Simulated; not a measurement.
## Run report: GaGe, single-point calculation

- system: GaGe (R-3m, 2 atoms in the cell)
- method: DFT, PBE, plane waves, PAW, no spin polarisation

The structure was built on a prototype by a generator; it need not be a known phase.

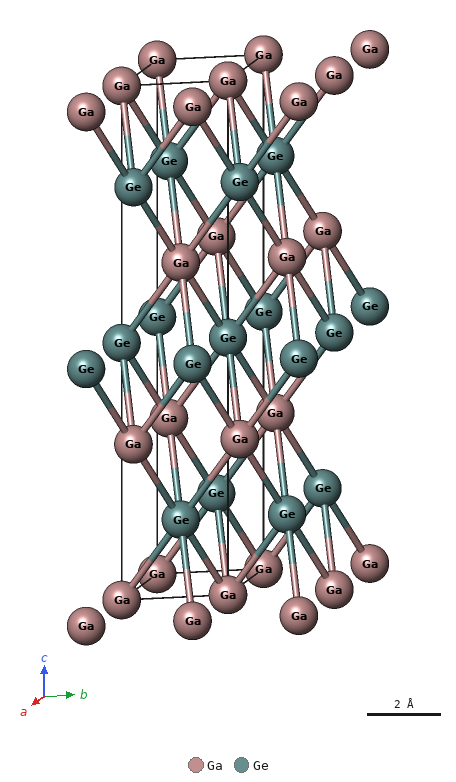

The input geometry (ball-and-stick view of the cell 3 times as large as that of the calculation, set on its symmetry axes, repeated 2 × 2 × 1, seen slightly off an axis).

### Input
```yaml
crystal:
  lattice:
    - [1.5041220815, 0.8684052887, 4.9226617283]
    - [-1.5041220815, 0.8684052887, 4.9226617283]
    - [0.0, -1.7368105773, 4.9226617283]
  atoms:
    - { symbol: Ga, position: [0.0, 0.0, 0.0] }
    - { symbol: Ge, position: [0.5, 0.5, 0.5] }
basis:
  ecutwfc: 420
kpoints:
  mp_grid: { grid: [24, 24, 24] }
hamiltonian:
  xc: pbe
scf:
  occupations: { method: gaussian, width: 0.1 }
  n_extra_bands: 8
  mixing: { algorithm: broyden, beta: 0.5, ndim: 8 }
output:
  forces: true
  eigenvalues: true
  stress: true
```

Launched with:
```bash
dft run input.yaml --threads 1 --pin off --max-ram 2560MiB --backend cpu --events-out ev --progress --plain --runs-dir out
```

### Output
```
basis.fft_grid_basis auto: the FFT boxes are laid along the combinations [[1, 0, -1], [0, 1, -1], [0, 0, 1]] of the cell's own vectors, 3.008, 3.008 and 5.220 Å long. The dense box has 24×24×36 points. Along the cell's own vectors, as sized, it would have 36×36×36, 2.25 times as many. Of the 12 symmetry operations that the crystal satisfies within crystal.symmetry.tolerance (time reversal apart; of a slab, those that keep its plane) the dense box along the cell's own vectors carries 12, and the one as laid loses 8 of those. basis.fft_grid_basis: typed keeps the cell's own vectors: state it where this run's energies or levels are differenced outside the engine with another run's, or held beside a run that keeps those vectors.
scf.n_extra_bands = 8 over 14 filled bands (N_el = 27.0): the run solves 22 bands
Engine: dft, aarch64-unknown-linux-gnu
Pseudopotentials: kind: paw
Pseudopotential: Ga, paw, valence charge 13, recommended cutoff 420 eV (normal), Ga.paw
Pseudopotential: Ge, paw, valence charge 14, recommended cutoff 420 eV (normal), Ge.paw
Functional definition: PBE
  parameter kappa = 0.804
  parameter beta = 0.06672455060314922
  exchange = pbe_x(kappa = kappa, mu = beta*pi^2/3)
  correlation = pbe_c(beta = beta)
Crystal: 2 atoms, lattice volume = 38.580 Å³
Basis set: ecut = 420 eV, 707 PW (Γ), FFT grids on a1−a3, a2−a3, a3, exchange–correlation on 48×48×72 points (8 copies of the dense FFT grid, shifted against one another)
Bands: 22, of which v1, the nominal top of the filled ones, is band 14 counted from 1 (13 counted from 0)
Symmetry: 12 space group operations
Space group: R-3m (ITA 166), of the structure as read, at distance tolerance 3.4e-5 Å
k-points: 1313 of 13824
Non-local potential: Ga, projectors of the file, l = 0: 2, l = 1: 2, l = 2: 3, l = 3: 1
Non-local potential: Ge, projectors of the file, l = 0: 2, l = 1: 2, l = 2: 3, l = 3: 1
PAW form: soft (Blöchl's): semilocal exchange-correlation on the pseudo side does not see the compensation charge
PAW one-centre angular grid: Ga, 590 points (default); XC on 64 Gauss nodes
PAW one-centre angular grid: Ge, 590 points (default); XC on 64 Gauss nodes
Initial density: superposition of atomic densities (neutral atoms: chi_scale 0, normalization atom), corrected by the library's trained network
Initial wavefunctions: pseudopotential atomic-orbital guess
Functional: x = pbe(κ = 0.804, μ = 0.2195149727645171), c = pbe(β = 0.06672455060314922)
SCF iter   1: F=—  HF=-8077.664049 eV  |F-HF|=—  |Δ(HF+E_count)|=         —  Δρ=1.11e-3  dr2=2.77e-4  ethr=1.77e-3  ⟨swp⟩=5.3  Hψ=134876  notcnv=0  defer=780
preconditioner: auto → Kerker (q_TF=auto, 2.571 Å⁻¹)  [metal: Δε(μ)=0.002 eV  Ē_g=24.215 eV  σ=0.100 eV  W_gap=0.01  n_scr=16 (ndim 8)  ℏωp=31.1 eV  f_vac=0.000  D(μ)=0.85/eV (n_scr^D=2)]
SCF iter   2: F=—  HF=-8077.663671 eV  |F-HF|=—  |Δ(HF+E_count)|=   3.78e-4  Δρ=5.00e-4  dr2=9.79e-5  ethr=1.03e-6  ⟨swp⟩=2.0  Hψ=53161  notcnv=0  defer=1130  κ⁻¹=1.0e0(r=1)
SCF iter   3: F=—  HF=-8077.663659 eV  |F-HF|=—  |Δ(HF+E_count)|=   1.13e-5  Δρ=3.27e-4  dr2=4.59e-5  ethr=3.63e-7  ⟨swp⟩=3.0  Hψ=49343  notcnv=0  defer=1130  κ⁻¹=1.1e-1(r=2)
SCF iter   4: F=—  HF=-8077.663658 eV  |F-HF|=—  |Δ(HF+E_count)|=   8.33e-7  Δρ=1.14e-4  dr2=2.37e-6  ethr=1.70e-7  ⟨swp⟩=2.0  Hψ=29693  notcnv=0  defer=1130  κ⁻¹=5.8e-3(r=3)
SCF iter   5: F=—  HF=-8077.663658 eV  |F-HF|=—  |Δ(HF+E_count)|=   9.90e-7  Δρ=5.47e-5  dr2=4.65e-7  ethr=8.79e-9  ⟨swp⟩=2.0  Hψ=42869  notcnv=0  defer=1130  κ⁻¹=2.2e-3(r=4)
SCF iter   6: F=—  HF=-8077.663658 eV  |F-HF|=—  |Δ(HF+E_count)|=   7.94e-7  Δρ=2.10e-5  dr2=8.29e-8  ethr=3.70e-10  ⟨swp⟩=7.7  Hψ=143132  notcnv=0  κ⁻¹=4.8e-5(r=5)
SCF iter   7: F=-8077.663658 eV  HF=-8077.663658 eV  |F-HF|=7.66e-8  |Δ(HF+E_count)|=   1.25e-7  Δρ=1.33e-5  dr2=2.76e-8  ethr=3.07e-10  ⟨swp⟩=5.2  Hψ=118393  notcnv=0
SCF 1 converged in 7 iterations: F = -8077.663658 eV  dr2 = 2.76e-8
  greatest PAW one-centre occupation: 0.998 electrons in one spin orbital (limit 2), on the Ge atom at site 1 (counted from 0), in its partial waves of l = 2
```

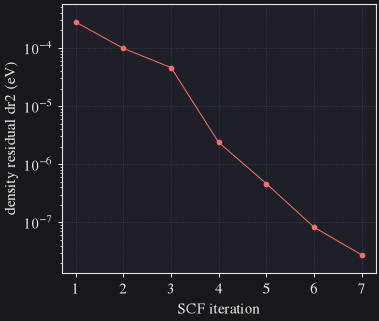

Convergence of the self-consistent field: density residual dr2 against the SCF iteration. The residual falls at every step.

```
SCF converged after 7 iterations
Stability not checked: this state was not tested for a lower state beside it, because the mixer in use, unlike msr1, does not test its closes by its own steps (another_mixer; see scf.mixing.algorithm and scf.lower_state_search)
Free energy (F): -8077.663658 eV
Harris-Foulkes:  -8077.663658 eV  (|F-HF|=7.66e-8)
Internal energy: -8077.659396 eV  (E = F + TS)
E sigma→0 (E₀):  -8077.661527 eV
Entropy (-TS):   -0.004262 eV (-2.131 meV/atom)
Fermi energy:    10.153650 eV
--- Per-component energies (eV) ---
  E_band       = -156.020369
  E_kinetic    = 224.251036
  E_local      = -3946.191682  (includes V_loc(G=0)·N_el)
  E_nonlocal   = 836.939009
  E_hartree    = 1781.210664
  E_xc         = -144.824126
  E_vxc        = -122.386497  (∫ρ·V_xc dr)
  E_paw        = -4001.284919  (= ΣΔE_a)
  E_vpaw       = -711.041637  (= ΣTr[D̂ρ^β])
  E_aug_tail   = 0.000298  (compensation charges beyond the density's cutoff)
  E_ewald      = -2827.759675
  E_smearing   = -0.004262  (= −TS)
  E_closure    = 0.000000  (closes the sum)
  Σ components = -8077.663658   (vs F -8077.663658, Δ=0.00e0)
--- Forces (eV/Å), atoms counted from 1 ---
  atom   1  Ga     0.00000000     0.00000000    -0.00000000
  atom   2  Ge     0.00000000    -0.00000000     0.00000000
  max |Σ_I F_I| component: 1.68e-29 eV/Å
--- Stress (GPa, compression-positive) ---
        0.008145       0.000000       0.000000
        0.000000       0.008145      -0.000000
        0.000000      -0.000000      -0.003493
  P = ⅓ Tr σ = 0.0043 GPa (0.043 kbar)
--- Band table (eV; the first three rows and the last of 1313) ---
  k-point 0: bands = ["-14.6006", "-14.5928", "-14.5928", "-14.5431", "-14.5431", "-4.7951", "-4.7244", "-4.7244", "-4.6136", "-4.6136", "-2.0462", "3.9052", "5.4183", "17.5987", "17.5987", "20.4347", "21.2440", "21.2440", "22.9843", "23.3109", "23.3109", "24.2750"]
  k-point 1: bands = ["-14.5998", "-14.5930", "-14.5914", "-14.5439", "-14.5433", "-4.7926", "-4.7254", "-4.7212", "-4.6161", "-4.6141", "-2.0071", "3.9220", "5.4801", "17.2006", "17.4893", "20.3273", "20.8467", "21.0242", "22.6170", "23.3109", "23.4914", "24.2903"]
  k-point 2: bands = ["-14.5985", "-14.5925", "-14.5874", "-14.5461", "-14.5438", "-4.7858", "-4.7278", "-4.7119", "-4.6235", "-4.6156", "-1.8896", "3.9762", "5.6615", "16.2215", "17.1985", "19.6177", "20.3458", "20.5020", "21.7942", "23.5969", "23.9952", "24.1004"]
  k-point 1312: bands = ["-14.5998", "-14.5928", "-14.5928", "-14.5430", "-14.5430", "-4.7799", "-4.7248", "-4.7248", "-4.6141", "-4.6141", "-1.2025", "0.5954", "12.1764", "12.7165", "17.7371", "17.7371", "20.2345", "20.2345", "22.4584", "23.6247", "25.0540", "25.0540"]
```

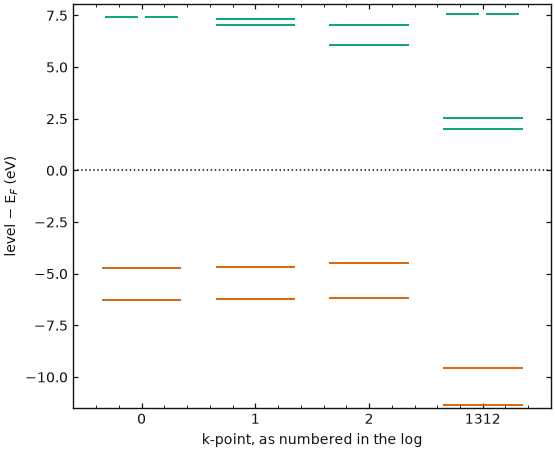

Kohn–Sham levels near the Fermi level (dotted) at the few k-points that the log prints; levels within 0.02 eV of each other stand side by side. The system is metallic on the full mesh.

### Key numbers

- outcome: converged
- space group (tolerance 0.01 Å): R-3m (166)
- electrons treated: 27
- free energy: −8077.6637 eV
- Fermi energy: 10.154 eV
- gap on the k-point mesh: none (metallic)
- pressure: 0.00 GPa
- largest force (length of the vector): under 0.001 eV/Å
- hardware: 1 thread of Arm Neoverse V2, 112 GiB of memory available, shared host
- wall time: 56 s
- peak memory: 1 GiB

### Notes

Settings chosen away from the usual ones: scf.n_extra_bands set to 8; scf.mixing.algorithm set to broyden; scf.mixing.beta set to 0.5; scf.mixing.ndim set to 8.
